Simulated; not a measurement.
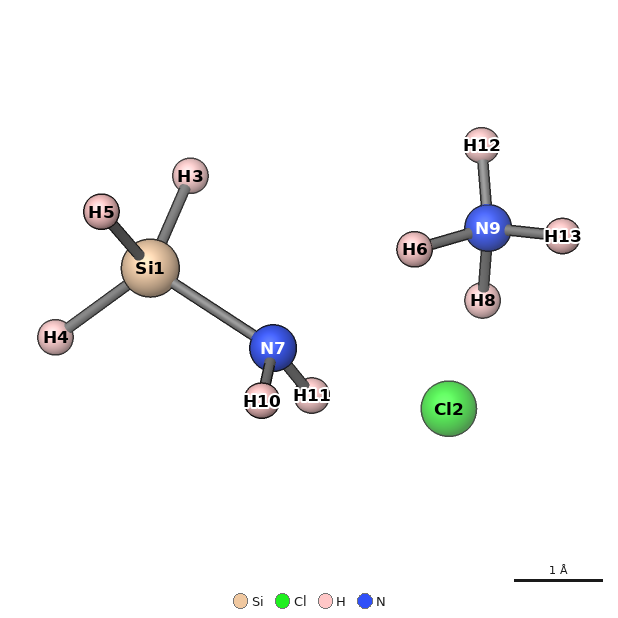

Orthographic view. Atoms fade into the background with distance from the viewer. Computed geometry: PBE0-D4/def2-TZVP optimisation.

List the bonded neighbours of every atom.

Si1: H3, H4, H5, N7
Cl2: none
N7: Si1, H10, H11
N9: H6, H8, H12, H13
(terminal hydrogens appear only as neighbours)

Cost: the PBE0-D4/def2-TZVP run behind this (13 atoms in its input) took 35 s on 8 threads of Arm Neoverse V2. The host was shared, and the program was a development build.
